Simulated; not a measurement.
# Band-structure calculation, with input and output: CoGeMo (part 1 of 2)

System: CoGeMo (P6/mmm, 6 atoms in the cell).
Method: DFT PBE, scalar-relativistic, plane waves, PAW, spin-polarised.

The structure was made by a generator, so it may or may not be a known phase. Figures and captions count atoms from 1; the log counts them from 0 in places.

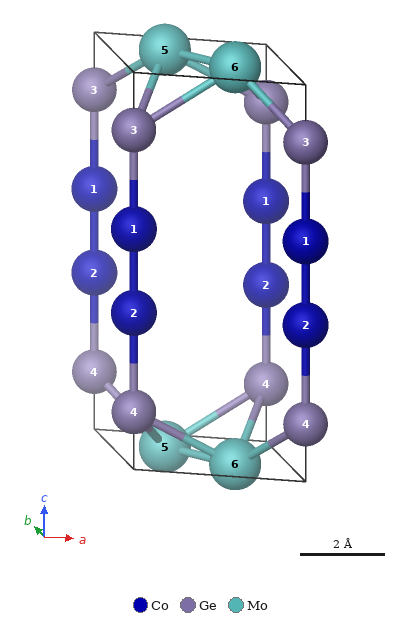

*The structure as given in the input (ball-and-stick view of the cell of the calculation, seen slightly off an axis; atoms are numbered from 1 in the order of the input). An atom can appear more than once, as a periodic image.*

## Input
```yaml
crystal:
  lattice:
    - [4.2824560309, 0.0, 0.0]
    - [-2.1412280154, 3.7087157133, 0.0]
    - [0.0, 0.0, 9.7123574534]
  atoms:
    - { symbol: Co, position: [0.0, 0.0, 0.6053827319], spin: 2.2 }
    - { symbol: Co, position: [0.0, 0.0, 0.3946172681], spin: 2.2 }
    - { symbol: Ge, position: [0.0, 0.0, 0.8549270457] }
    - { symbol: Ge, position: [0.0, 0.0, 0.1450729543] }
    - { symbol: Mo, position: [0.3333333333, 0.6666666667, 0.0] }
    - { symbol: Mo, position: [0.6666666667, 0.3333333333, 0.0] }
basis:
  ecutwfc: 420
kpoints:
  mp_grid: { grid: [12, 12, 4] }
  band_path:
    path:
      - [[0.0, 0.0, 0.0], [0.5, 0.0, 0.0], [0.33333333, 0.33333333, 0.0], [0.0, 0.0, 0.0], [0.0, 0.0, 0.5], [0.5, 0.0, 0.5], [0.33333333, 0.33333333, 0.5], [0.0, 0.0, 0.5]]
      - [[0.5, 0.0, 0.5], [0.5, 0.0, 0.0]]
      - [[0.33333333, 0.33333333, 0.5], [0.33333333, 0.33333333, 0.0]]
    npoints: 14
hamiltonian:
  xc: pbe
scf:
  occupations: { method: gaussian, width: 0.1 }
  n_extra_bands: 15
output:
  forces: true
  stress: true
  eigenvalues: true
  populations: true
  dos: { projected: true, de: 0.02, nscf_kmesh: { grid: [15, 15, 5] } }
  bader: true
  write_density: true
  write_potential: true
  elf: true
  volumetric_format: npy
magnetization:
  spin_polarized: true
checkpoint:
  read: start.run
  write: ck
  compress: false
  write_wavefunctions: false
  write_every: 100000
```

Run on 1 thread of Arm Neoverse V1, 24 GiB of memory available, shared host.

Launch command:
```bash
dft run input.yaml --threads 1 --pin off --max-ram 2560MiB --backend cpu --events-out ev --progress --plain --runs-dir out
```

## Output
```
Warning: checkpoint.read: spin seed differs: saved 9affe29180eb…, current f85beec4b0cb…; the loaded state replaces the seed-built initial guess (but the starting_ns of a DFT+U solve that opens without the state's occupation matrices), so the run may converge into the producing seed's basin, or, where the symmetry group that follows from this deck's starting moments and starting_ns does not hold the saved magnetisation, lose that magnetisation at its first build. Where atoms have moved since the state was saved, this difference can also decide whether moments are moved with them. A self-consistent run of this deck without the state starts from its starting moments and, under a DFT+U term, its starting_ns
scf.n_extra_bands = 15 over 45 filled bands (N_el = 90.0): the run solves 60 bands
Engine: dft, aarch64-unknown-linux-gnu
Pseudopotentials: kind: paw
Pseudopotential: Co, paw, valence charge 17, recommended cutoff 420 eV (normal), Co.paw
Pseudopotential: Ge, paw, valence charge 14, recommended cutoff 420 eV (normal), Ge.paw
Pseudopotential: Mo, paw, valence charge 14, recommended cutoff 420 eV (normal), Mo.paw
Functional definition: PBE
  parameter kappa = 0.804
  parameter beta = 0.06672455060314922
  exchange = pbe_x(kappa = kappa, mu = beta*pi^2/3)
  correlation = pbe_c(beta = beta)
Crystal: 6 atoms, lattice volume = 154.256 Å³
Basis set: ecut = 420 eV, 3027 PW (Γ), exchange–correlation on 60×60×144 points (8 copies of the dense FFT grid, shifted against one another)
Bands: 60, of which v1, the nominal top of the filled ones, is band 45 counted from 1 (44 counted from 0)
Symmetry: 24 space group operations
Space group: P6/mmm (ITA 191), of the structure as read, at distance tolerance 5.4e-5 Å
Magnetic group: BNS 191.233 (UNI 1463), of the structure as read, at distance tolerance 5.4e-5 Å
k-points: 57 of 576
Non-local potential: Co, projectors of the file, l = 0: 3, l = 1: 2, l = 2: 3, l = 3: 1
Non-local potential: Ge, projectors of the file, l = 0: 2, l = 1: 2, l = 2: 3, l = 3: 1
Non-local potential: Mo, projectors of the file, l = 0: 3, l = 1: 2, l = 2: 2, l = 3: 1
PAW form: soft (Blöchl's): semilocal exchange-correlation on the pseudo side does not see the compensation charge
PAW one-centre angular grid: Co, 590 points (default); XC on 64 Gauss nodes
PAW one-centre angular grid: Ge, 590 points (default); XC on 64 Gauss nodes
PAW one-centre angular grid: Mo, 590 points (default); XC on 64 Gauss nodes
Initial density: read from a saved state, or passed on in memory by an earlier SCF of this step, an earlier step, the calling program or the single point that the run made first
Stability of the state it starts from, as read at its close in the collinear treatment: not read negative (Ritz values of 1 − χ₀K, real part plus size of imaginary part, from 0.30 to 0.44, by its mixing steps under the symmetry group of the SCF that read it); its run was given moments
Starting moments: Σ|m| = 4.4 μB on 2 of 6 sites; this step starts from the density that it was given
Initial wavefunctions: pseudopotential atomic-orbital guess
Functional: x = pbe(κ = 0.804, μ = 0.2195149727645171), c = pbe(β = 0.06672455060314922)
iter 1 solved again at ethr=3.14e-7 eV; its pass at ethr=3.10e-3 eV (dr2=2.83e-4 eV) is discarded
SCF iter   1: F=—  HF=-28746.331063 eV  |F-HF|=—  |Δ(HF+E_count)|=         —  Δρ=1.31e-6 (↑6.57e-7 ↓1.31e-6)  dr2=5.16e-9  dr2_m=2.16e-10  M=4.663 μB ∫|m|=4.815 μB  β_m=0.30  ethr=3.14e-7  ⟨swp⟩=3.8  Hψ=42914  notcnv=0
eigensolver tolerance schedule: the retry pair's looser diagonalisation over-reported the residual by 54788.54 of it (diagonalisation noise at an unbounded share of the residual, at the tolerance the schedule requests for it); recorded, not acted on — ethr = c·dr2/N_el stays at c = 1.0e-1
preconditioner: auto → none  [metal: Δε(μ)=0.004 eV  Ē_g=13.222 eV  σ=0.100 eV  W_gap=0.02  n_scr=36 (ndim 8)  ℏωp=22.8 eV  f_vac=0.212  D(μ)=10.67/eV (n_scr^D=124)]
SCF iter   2: F=—  HF=-28746.331070 eV  |F-HF|=—  |Δ(HF+E_count)|=   6.76e-6  Δρ=1.35e-5 (↑2.02e-6 ↓1.35e-5)  dr2=5.97e-7  dr2_m=5.50e-8  M=4.664 μB ∫|m|=4.816 μB  β_m=0.30  ethr=5.73e-12  ⟨swp⟩=12.9  Hψ=45136  notcnv=0
SCF iter   3: F=-28746.331070 eV  HF=-28746.331070 eV  |F-HF|=9.68e-10  |Δ(HF+E_count)|=   1.39e-8  Δρ=3.03e-7 (↑3.03e-7 ↓2.11e-7)  dr2=1.07e-9  dr2_m=3.10e-11  M=4.663 μB ∫|m|=4.815 μB  ethr=5.73e-12  ⟨swp⟩=5.1  Hψ=33476  notcnv=0
SCF 1 converged in 3 iterations: F = -28746.331070 eV  dr2 = 1.07e-9
  greatest PAW one-centre occupation: 1.003 electrons in one spin orbital (limit 2), on the Co atom at site 1 (counted from 0), in its partial waves of l = 1
Symmetry: 4 space group operations
k-points: 129 of 576 (time reversal used)
Initial wavefunctions: those read from a saved state, or passed on in memory by an earlier step or the calling program
iter 1 solved again at ethr=1.19e-12 eV; its pass at ethr=1.11e-6 eV (dr2=1.07e-9 eV) is discarded
SCF iter   1: F=—  HF=-28746.331070 eV  |F-HF|=—  |Δ(HF+E_count)|=         —  Δρ=3.03e-7 (↑3.03e-7 ↓2.11e-7)  dr2=1.07e-9  dr2_m=3.10e-11  M=4.663 μB ∫|m|=4.815 μB  ethr=1.19e-12  ⟨swp⟩=1.0  Hψ=63651  notcnv=0
SCF iter   2: F=—  HF=-28746.331070 eV  |F-HF|=—  |Δ(HF+E_count)|=   1.91e-8  Δρ=1.34e-5 (↑2.01e-6 ↓1.34e-5)  dr2=7.69e-7  dr2_m=6.08e-8  M=4.664 μB ∫|m|=4.816 μB  β_m=0.30  ethr=1.19e-12  ⟨swp⟩=4.1  Hψ=35633  notcnv=0
SCF iter   3: F=—  HF=-28746.331072 eV  |F-HF|=—  |Δ(HF+E_count)|=   2.18e-6  Δρ=1.64e-4 (↑2.36e-5 ↓1.64e-4)  dr2=9.42e-5  dr2_m=8.49e-6  M=4.660 μB ∫|m|=4.813 μB  β_m=0.16  ethr=1.19e-12  ⟨swp⟩=4.0  Hψ=43796  notcnv=0  recentre
SCF iter   4: F=-28746.331070 eV  HF=-28746.331070 eV  |F-HF|=2.68e-9  |Δ(HF+E_count)|=   2.20e-6  Δρ=9.67e-7 (↑2.17e-7 ↓9.67e-7)  dr2=2.86e-9  dr2_m=2.69e-10  M=4.663 μB ∫|m|=4.815 μB  ethr=1.19e-12  ⟨swp⟩=1.0  Hψ=56913  notcnv=0
SCF 2 converged in 4 iterations: F = -28746.331070 eV  dr2 = 2.86e-9
Symmetry: 8 space group operations
k-points: 129 of 576
iter 1 solved again at ethr=1.75e-11 eV; its pass at ethr=1.11e-6 eV (dr2=1.58e-8 eV) is discarded
SCF iter   1: F=—  HF=-28746.331070 eV  |F-HF|=—  |Δ(HF+E_count)|=         —  Δρ=3.03e-7 (↑3.03e-7 ↓2.11e-7)  dr2=1.07e-9  dr2_m=3.10e-11  M=4.663 μB ∫|m|=4.815 μB  ethr=1.75e-11  ⟨swp⟩=1.0  Hψ=148645  notcnv=0
SCF iter   2: F=—  HF=-28746.331070 eV  |F-HF|=—  |Δ(HF+E_count)|=   1.90e-8  Δρ=1.34e-5 (↑2.01e-6 ↓1.34e-5)  dr2=7.67e-7  dr2_m=6.06e-8  M=4.664 μB ∫|m|=4.816 μB  β_m=0.30  ethr=1.19e-12  ⟨swp⟩=4.1  Hψ=35741  notcnv=0
SCF iter   3: F=—  HF=-28746.331072 eV  |F-HF|=—  |Δ(HF+E_count)|=   2.18e-6  Δρ=1.64e-4 (↑2.35e-5 ↓1.64e-4)  dr2=9.40e-5  dr2_m=8.47e-6  M=4.660 μB ∫|m|=4.813 μB  β_m=0.16  ethr=1.19e-12  ⟨swp⟩=4.0  Hψ=43790  notcnv=0  recentre
SCF iter   4: F=-28746.331070 eV  HF=-28746.331070 eV  |F-HF|=2.67e-9  |Δ(HF+E_count)|=   2.20e-6  Δρ=9.67e-7 (↑2.17e-7 ↓9.67e-7)  dr2=2.86e-9  dr2_m=2.69e-10  M=4.663 μB ∫|m|=4.815 μB  ethr=1.19e-12  ⟨swp⟩=1.0  Hψ=56718  notcnv=0
SCF 3 converged in 4 iterations: F = -28746.331070 eV  dr2 = 2.86e-9
NSCF: frozen V_eff on 129 k-points
NSCF: frozen V_eff on 81 k-points
SCF converged after 3 iterations
Magnetization: 4.6633 μB (47.3317 up, 42.6683 down)
Absolute magnetization: 4.8171 μB (∫|ρ↑−ρ↓|, with the PAW one-centre terms)
Spin contamination: 0.1501 ħ² per cell (⟨S²⟩ above its minimum at these occupations)
Per-site moments (μB) at R_I (Å): [(1.999205856086132, 0.8443996783436108), (1.9992058560861317, 0.8443996783436108), (-0.0063363056370279395, 0.9997612251367202), (-0.006336305637028218, 0.9997612251367198), (0.05357476320674344, 1.0198968211642754), (0.053574763206743425, 1.0198968211642754)]
Free energy (F): -28746.331070 eV
Harris-Foulkes:  -28746.331070 eV  (|F-HF|=9.68e-10)
Internal energy: -28746.277713 eV  (E = F + TS)
E sigma→0 (E₀):  -28746.304391 eV
Entropy (-TS):   -0.053357 eV (-8.893 meV/atom)
Fermi energy:    7.821404 eV
--- Per-component energies (eV) ---
  E_band       = -1624.076336
  E_kinetic    = 2006.365890
  E_local      = -18430.017010  (includes V_loc(G=0)·N_el)
  E_nonlocal   = 2053.827347
  E_hartree    = 7822.504273
  E_xc         = -825.275315
  E_vxc        = -982.650944  (∫ρ·V_xc dr)
  E_paw        = -13487.476068  (= ΣΔE_a)
  E_vpaw       = -1916.612229  (= ΣTr[D̂ρ^β])
  E_aug_tail   = 0.000864  (compensation charges beyond the density's cutoff)
  E_ewald      = -7886.207694
  E_smearing   = -0.053357  (= −TS)
  E_closure    = -0.000000  (closes the sum)
  Σ components = -28746.331070   (vs F -28746.331070, Δ=0.00e0)
--- Forces (eV/Å), atoms counted from 1 ---
  atom   1  Co     0.00000000     0.00000000     0.00212903
  atom   2  Co    -0.00000000     0.00000000    -0.00212903
  atom   3  Ge     0.00000000     0.00000000    -0.00284341
  atom   4  Ge     0.00000000    -0.00000000     0.00284341
  atom   5  Mo    -0.00000000    -0.00000000    -0.00000000
  atom   6  Mo     0.00000000     0.00000000     0.00000000
  max |Σ_I F_I| component: 3.70e-17 eV/Å
--- Stress (GPa, compression-positive) ---
       -0.004271       0.000000      -0.000000
        0.000000      -0.004271      -0.000000
       -0.000000      -0.000000      -0.020477
  P = ⅓ Tr σ = -0.0097 GPa (-0.097 kbar)
--- Band table (eV; the first three rows and the last of 114) ---
```

The PBE single point behind this (6 atoms in its input) took 10 min (wall time) on one thread of Arm Neoverse V1. The machine was shared, and the program was a development build.
